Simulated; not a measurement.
Geometry relaxation of Ge

The run: geometry relaxation of Ge (2 atoms in the cell). Method and program: DFT, PBE, plane waves, PAW.

The structure was made by a generator, so it may or may not be a known phase.

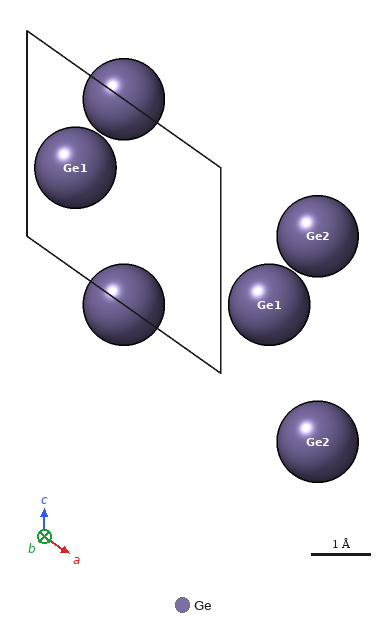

Fig. 1: The structure as given in the input (spheres-only view of the cell of the calculation, repeated 2 × 1 × 1, along the b axis; atoms are numbered from 1 in the order of the input).

Input file
```yaml
crystal:
  lattice:
    - [-2.0367444297, 2.0367444297, 2.880551666]
    - [2.0367444297, -2.0367444297, 2.880551666]
    - [2.0367444297, 2.0367444297, -2.880551666]
  atoms:
    - { symbol: Ge, position: [0.25, 0.75, 0.5] }
    - { symbol: Ge, position: [0.5, 0.5, 0.0] }
basis:
  ecutwfc: 420
kpoints:
  mp_grid: { grid: [20, 20, 20] }
hamiltonian:
  xc: pbe
scf:
  max_iter: 60
output:
  forces: true
  eigenvalues: true
  stress: true
relax:
  adjacent_minimum: "off"
  f_tol: 0.001
  max_steps: 60
  cell: { stress_tol: 0.01 }
```

Launched with:
```bash
dft run input.yaml --threads 1 --pin off --max-ram 2560MiB --backend cpu --events-out ev --progress --plain --runs-dir out
```

Log
```
Error: YAML parse error: `scf.occupations.method` is required: fixed only where the cell keeps a band gap throughout the run, explicit beside scf.occupations.values (under evaluate: without them), else a smearing such as fermi_dirac (scf.occupations.width is optional; its entry in the input reference gives the default)
```

What the run reported

| quantity | value |
| --- | --- |
| outcome | refused by the program |
| space group (tolerance 0.01 Å) | Fd-3m (227) |
| hardware | 1 thread of Arm Neoverse V1, 24 GiB of memory available, shared host |

Diagnosis

A setting was made wrong on purpose: no occupation method (`scf.occupations`). The program refused the input: “YAML parse error: `scf.occupations.method` is required: fixed only where the cell keeps a band gap throughout the run, explicit beside scf.occupations.values (under evaluate: without them), else a smearing such as fermi_dirac (scf.occupations.width is optional; its entry in the input reference gives the default)”

Cost: the run behind this (2 atoms in its input) lasted 0.02 s of wall time on one thread of Arm Neoverse V1. The machine was shared with other jobs. The program was a development build.
